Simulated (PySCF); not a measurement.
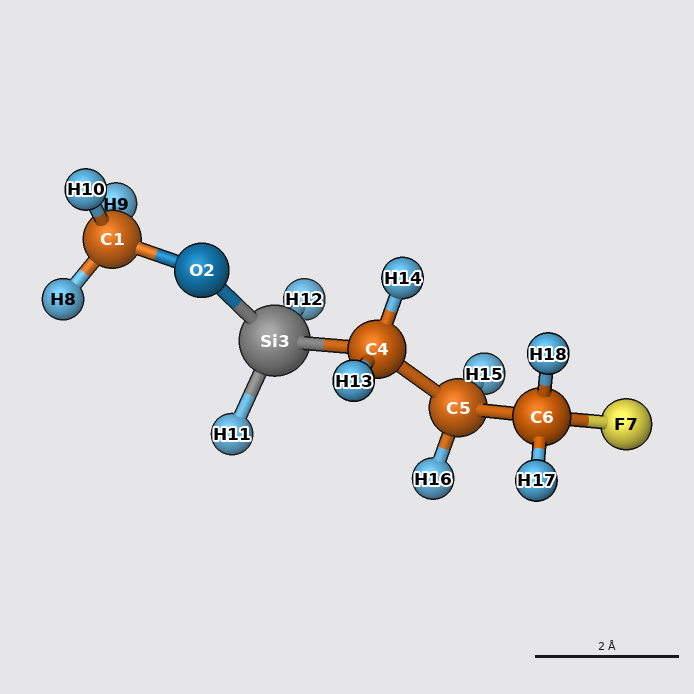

Numbered structure. Geometry: an image of a reaction path computed with GFN2-xTB, not a minimum.

**How are the neighbours of atom 5 arranged?**

C5 has 4 neighbours (C4 at 1.52, C6 at 1.53, H15 at 1.09, H16 at 1.09 Å); the arrangement is tetrahedral.

**What is the geometry at O2?**

O2 has 2 neighbours (C1 at 1.39, Si3 at 1.62 Å); the arrangement is bent.

**How are the neighbours of atom 1 arranged?**

C1 has 4 neighbours (O2 at 1.39, H8 at 1.09, H9 at 1.09, H10 at 1.09 Å); the arrangement is tetrahedral.

**What is the geometry at Si3?**

Si3 has 4 neighbours (O2 at 1.62, C4 at 1.89, H11 at 1.47, H12 at 1.47 Å); the arrangement is tetrahedral.

**What is the dihedral angle O2–Si3–C4–C5?**

176° in size, that is anti.

The PBE0/pcSseg-1 NMR shielding run behind this (18 atoms in its input) took 1.9 min (wall time) on one thread of Intel Xeon at 2.5 GHz, with a peak memory of 0.83 GiB. The host was shared with other jobs.
